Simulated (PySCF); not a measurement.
## Frequency calculation, with input and output: AlH$_{4}$BrO

- system: AlH$_{4}$BrO
- method: RKS PBE0-D4/def2-SVP, density fitting (PySCF 2.14.0)

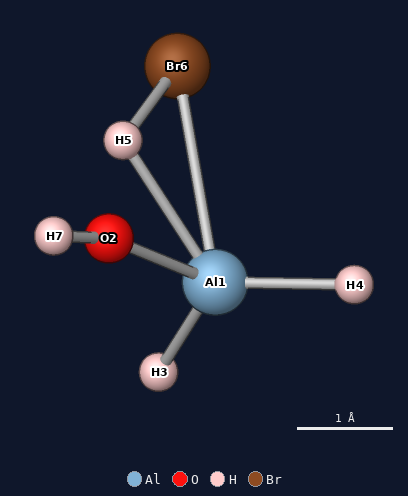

Figure 1. The input geometry (ball-and-stick view, seen at a tilt; atoms are numbered from 1 in the order of the input). Sticks mark near contacts.

Input:
```python
import json, numpy as np
from pyscf import gto, scf, dft, mp, cc
EV, BOHR = 27.211386245988, 0.529177210903
mol = gto.M(atom="""
Al -0.608300 -0.319400 -0.372800
O 0.928500 0.465300 -0.424500
H -0.544800 -1.825700 -0.678400
H -1.786400 0.599500 -0.738200
H 0.587700 0.322700 0.849900
Br -0.325700 -0.114400 2.058600
H 1.749000 0.872000 -0.694600
""", basis="def2-svp", charge=0, spin=0, max_memory=7225, verbose=0)
def mean_field(mol, dm=None):
    mf = dft.RKS(mol, xc="pbe0").density_fit()
    mf.conv_tol = 1e-9; mf.grids.level = 4
    mf.kernel(dm0=dm)
    if not mf.converged: mf = mf.newton().run(mf.mo_coeff, mf.mo_occ)
    assert mf.converged
    return mf
def d4(mol):
    from pyscf.dispersion.dftd4 import DFTD4Dispersion
    real = gto.M(atom=[(mol.atom_pure_symbol(i), mol.atom_coord(i)) for i in range(7)], unit='B', charge=mol.charge, spin=None, basis='def2-svp', verbose=0)
    r = DFTD4Dispersion(real, xc="pbe0", atm=True).get_dispersion(grad=True); return r["energy"], r["gradient"]
def energy_and_gradient(mol, dm=None):
    mf = mean_field(mol, dm); e, g = d4(mol)
    return mf, (mf.e_tot + e) * EV, (mf.nuc_grad_method().kernel()[:7] + g) * EV / BOHR
out = {}
from pyscf.hessian import thermo
mf = mean_field(mol); n = mol.natm; h = mf.Hessian().kernel(); x0 = mol.atom_coords()
for i in range(n):
    for a in range(3):
        g = []
        for s in (1, -1):
            x = x0.copy(); x[i, a] += s * 0.005; g.append(d4(mol.set_geom_(x, unit='B', inplace=False))[1])
        h[i, :, a, :] += (g[0] - g[1]) / 0.01
for i in range(n): h[i, i] -= h[i].sum(0)  # translational sum rule: the analytic Hessian lacks the grid's response
w = thermo.harmonic_analysis(mol, h, imaginary_freq=False)['freq_wavenumber']; r = w[w > 0] * 1.239842e-4; T = [298.15, 498.15, 698.15, 898.15]
print("Vibrations: " + " ".join(f"{a:.2f}" for a in w) + f" cm⁻¹, zero-point energy {r.sum() / 2:.6f} eV")
A = [r.sum() / 2 + 8.617333e-5 * t * np.log(1 - np.exp(-r / 8.617333e-5 / t)).sum() for t in T]
out.update(energy=(mf.e_tot + d4(mol)[0]) * EV, converged=True, hessian=(h.transpose(0, 2, 1, 3).reshape(3 * n, -1) * EV / BOHR**2).round(5).tolist(), temperatures=T, free_energy=A)
out['s2'] = mf.spin_square()[0]; out['nelec'] = mol.nelec
print(f"Total energy {out['energy']:.6f} eV, <S^2> {out['s2']:.4f}")
json.dump(out, open("out.json", "w"), default=float)
```

Machine: 4 threads of AMD EPYC, 31 GiB of memory available, shared host.

Launched with:
```bash
OMP_NUM_THREADS=4 python run.py
```

Log:
```
Vibrations: -477.44 -413.28 262.38 293.28 406.02 430.57 576.92 614.58 728.06 767.85 1043.71 1617.97 2134.62 2141.70 4035.24 cm⁻¹, zero-point energy 0.933161 eV
Total energy -78730.786431 eV, <S^2> 0.0000
```

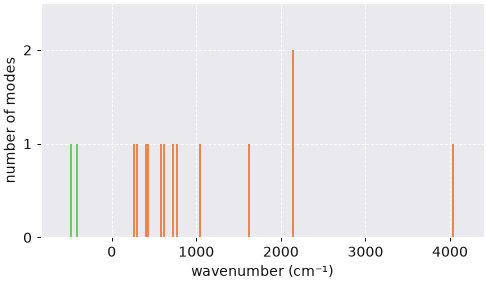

Figure 2. Harmonic vibrational wavenumbers from the force constants; neighbouring modes closer than 21 cm⁻¹ are counted in one stick, and imaginary ones are drawn at negative wavenumbers. 15 modes from 477i to 4035 cm⁻¹, 2 imaginary beyond 8i (477i, 413i cm⁻¹): not a minimum.

Key numbers:

| quantity | value |
| --- | --- |
| outcome | converged |
| total energy | −78730.7864 eV |
| wall time | 19 s (CPU time 69 s) |
| peak memory | 1.1 GiB |
